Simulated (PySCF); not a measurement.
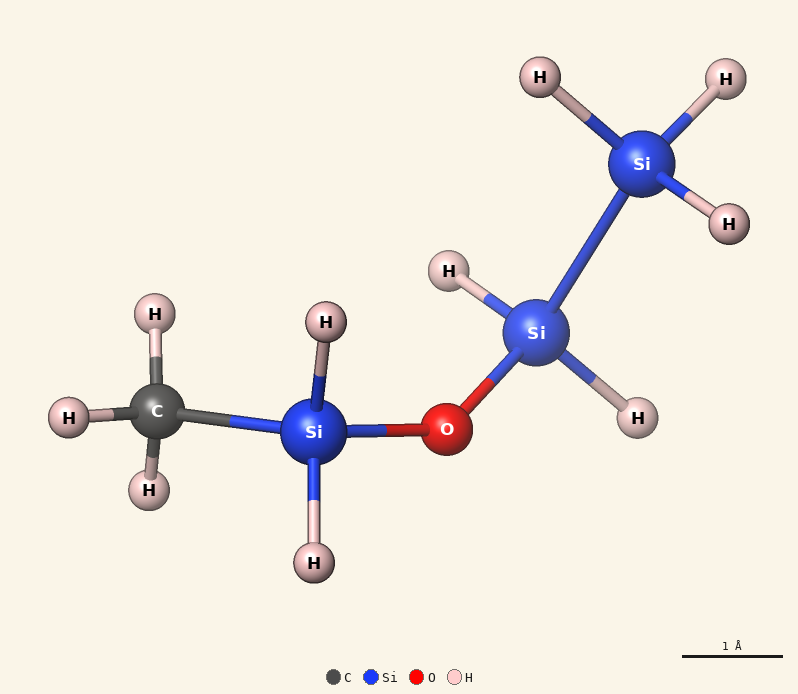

Depth is shown by fading: the farther an atom, the more it takes the colour of the background. The computed structure is the end point of a PBE0-D3(BJ)/def2-SVP optimisation. No frequency run is at hand to confirm it as a minimum. Masses are those of the most abundant isotopes; constants are for the rigid equilibrium geometry.

Q: Classify the rotor and give the rotational constants (GHz).

A: An asymmetric top (C1): A = 4.50, B = 1.03, C = 0.960 GHz. Ray's parameter κ is −0.96, close to the prolate limit.

Time and hardware: the PBE0-D3(BJ)/def2-SVP geometry optimisation behind this (15 atoms in its input) needed 2.9 min of wall time on one thread of Arm Neoverse N1, with a peak memory of 0.56 GiB. The host was shared, so the time is rough.
